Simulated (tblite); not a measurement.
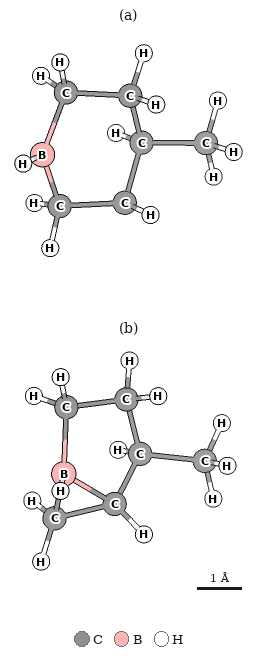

The structure of C$_{6}$H$_{12}$B (multiplicity 2) before (top) and after (bottom) a relaxation, at one scale.

The picture is a ball-and-stick view, seen at a tilt.

Method: GFN2-xTB geometry optimisation, gas phase (tblite 0.8.0). 

**Summarise the run.**

After 73 geometry steps the energy has fallen by 86.2 kJ/mol. The atom that moves furthest after the best rigid fit is an H atom (0.93 Å). By element the largest moves are H 0.93 Å, B 0.52 Å, C 0.46 Å. Among the contacts that change: B–C 2.571 → 1.758 Å, C–C 1.548 → 1.443 Å, B–C 1.594 → 1.645 Å, C–H 1.121 → 1.081 Å. Among the angles between lasting bonds that change: C–C–B 109.8° → 69.1°, C–C–H 110.0° → 120.2°, C–C–C 111.3° → 120.2°. Groups turn about C–C by about 20°.

The GFN2-xTB geometry optimisation behind this (19 atoms in its input) took 1.3 s (wall time) on one thread of Intel Xeon at 2.5 GHz, with a peak memory of 0.18 GiB. The host was shared with other jobs.
